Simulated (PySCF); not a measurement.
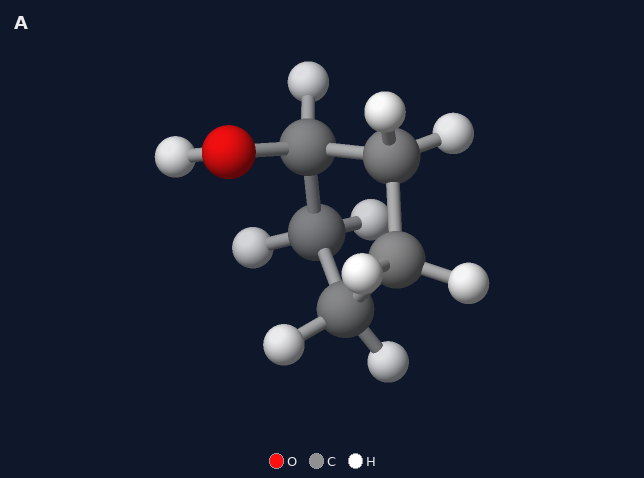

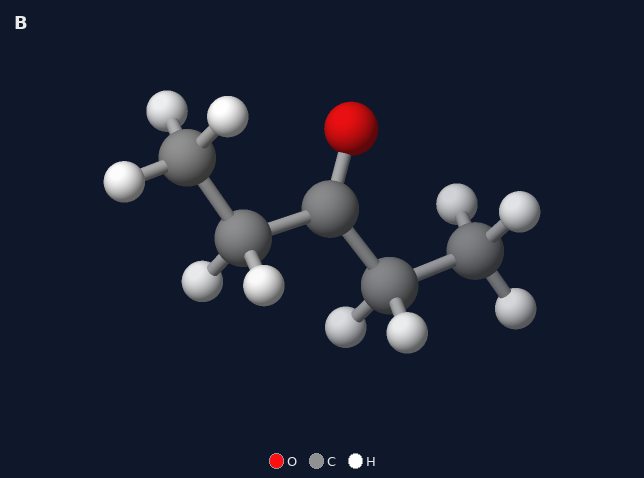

2 stationary structures of one formula. Geometries: PBE0-D3(BJ)/def2-SVP. Electronic energies: PBE0-D3(BJ)/def2-SVP (PySCF 2.14.0), without zero-point energy. No frequency run is at hand to confirm each as a minimum. Each is one conformer, not always the lowest.

### How are they related?

They are constitutional isomers of C5H10O: A `OC1CCCC1`, B `CCC(=O)CC`.

### Rank them by energy, lowest first.

B is lowest; A lies 11.1 kJ/mol above it.

Of two timed runs behind this (PBE0-D3(BJ)/def2-SVP geometry optimisation; inputs of 16 atoms), the shorter needed 40 s of wall time and the longer 48 s, on one thread (processor not recorded).
